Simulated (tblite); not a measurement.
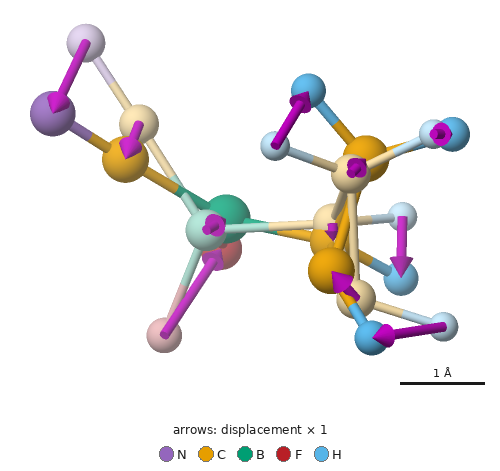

This is a relaxation of C$_{4}$H$_{4}$BFN (multiplicity 2). The starting structure is drawn faded, the final one solid; purple arrows show the displacements, at their true length. The two geometries are superimposed by the best rigid fit.

A ball-and-stick model, seen at a tilt.

These are results of tblite, GFN2-xTB geometry optimisation, gas phase, not measurements. 

Q: What happened in the run?

A: The largest move after the best rigid fit is that of the F atom, 1.66 Å. Largest moves by element: F 1.66 Å, N 1.43 Å, H 1.16 Å, C 0.65 Å, B 0.44 Å. Near-neighbour distances that change, for instance: B–F 1.452 → 1.321 Å, C–C 1.518 → 1.443 Å, B–C 1.599 → 1.548 Å, C–C 1.508 → 1.550 Å. Among the angles between lasting bonds that change: C–C–H 110.0° → 132.6°, C–C–H 110.2° → 128.9°, B–C–C 112.9° → 122.9°. Among other motions, torsion angles change about B–C by about 85°. The energy falls by 24.2 kcal/mol in 109 geometry steps.

Run time: the GFN2-xTB geometry optimisation behind this (11 atoms in its input) took 0.67 s of wall time on one thread of Intel Xeon Platinum 8259CL, with a peak memory of 0.18 GiB. The host was shared, so the time is rough.
